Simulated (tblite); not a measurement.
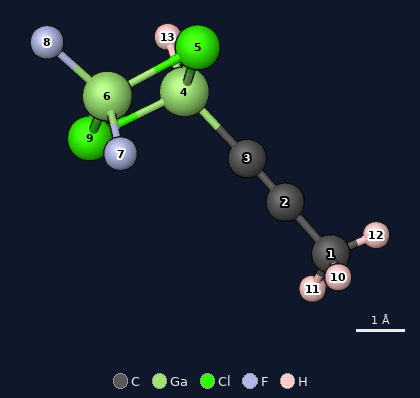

The structure (ball-and-stick view, seen at a tilt; atoms are numbered from 1 in the order of the input). Sticks mark near contacts. Bond lengths as drawn: Cl–Ga 2.23 to 2.30 Å, C–C 1.21 to 1.44 Å, C–Ga 1.93 Å, C–H 1.09 Å, F–Ga 1.74 Å and Ga–H 1.55 Å.

## Frequency calculation of C3H4Cl2F2Ga2

System: C3H4Cl2F2Ga2, SMILES CC#[C][GaH-]1[Cl+][Ga-]([F])([F])[Cl+]1.
Method: GFN2-xTB harmonic vibrations, gas phase (tblite 0.8.0).

It belongs to a series of runs on one base structure; here: H on Ga replaced by propynyl.

## Input
```
{"job": {"kind": "ir", "xc": "GFN2-xTB", "basis": "xTB"}, "charge": 0, "multiplicity": 1}
C     -3.334257     0.511872    -0.069997
C     -2.016347    -0.057440     0.077566
C     -0.913302    -0.545382     0.209787
Ga     0.886870    -1.240467     0.338053
Cl     2.294064     0.393055     1.139196
Ga     3.169052     0.511625    -0.905355
F      2.879164     2.064449    -1.646392
F      4.857472     0.073051    -0.945434
Cl     1.878349    -1.101870    -1.733659
H     -3.256502     1.559803    -0.357117
H     -3.885388    -0.027963    -0.838979
H     -3.875677     0.439483     0.872340
H      1.312114    -2.579728     0.981016
```

The first line tells a small driver script what to run in tblite; the rest is the geometry in Å.

Run on 1 CPU thread, shared host.

Launch command:
```bash
OMP_NUM_THREADS=1 python <driver script> task.json out
```

## What the program printed
```
mode    cm-1     km/mol
  1      -6.0      0.00
  2      23.3      0.85
  3      35.7      0.05
  4      55.7      0.08
  5      61.7      0.88
  6      88.5      4.56
  7     101.1     17.72
  8     107.6      4.34
  9     134.5     28.33
 10     155.8     15.38
 11     180.9     19.22
 12     209.3     14.27
 13     244.2     67.25
 14     264.6     57.53
 15     280.0      3.04
 16     318.4      1.77
 17     320.4      2.72
 18     388.9     50.47
 19     455.3     76.59
 20     457.2    176.53
 21     485.8     64.41
 22     554.9    208.99
 23    1008.5      7.02
 24    1009.3      7.05
 25    1050.0      0.45
 26    1375.1      8.89
 27    1433.7     10.74
 28    1434.3     11.23
 29    1718.7    259.10
 30    2248.0    276.77
 31    3014.7      6.86
 32    3015.1      7.02
 33    3018.6      8.95
```

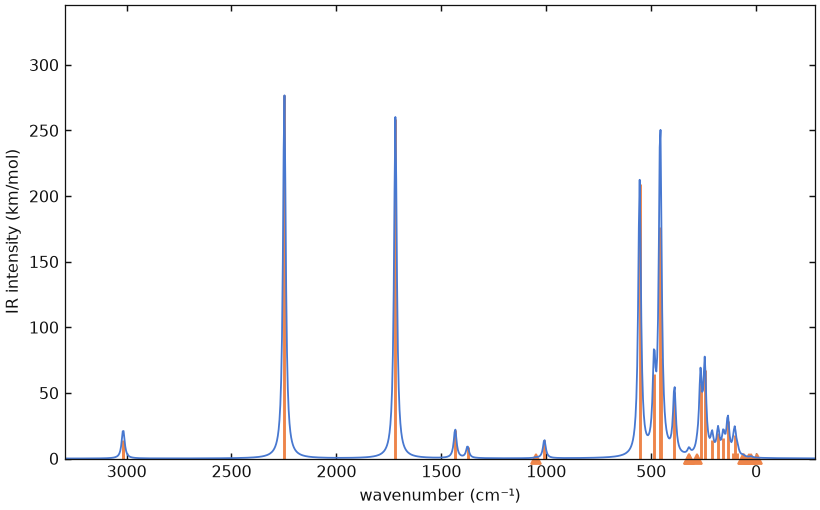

Harmonic infrared spectrum, unscaled: sticks (degenerate modes added up, dark ones marked on the axis) with a Lorentzian envelope of 16 cm⁻¹ full width, scaled to the tallest stick. 33 modes from 6i to 3019 cm⁻¹, none imaginary beyond the noise of the force constants (under 8i cm⁻¹). The strongest line is at 2248 cm⁻¹ (277 km/mol).

## Results in brief

- outcome: converged
- total energy: −806.7036 eV
- zero-point energy: 36.0970 kcal/mol
- wall time: 1.2 s
- peak memory: 0.18 GiB

Hardware used: one thread of Arm Neoverse N1. The machine was shared with other jobs.
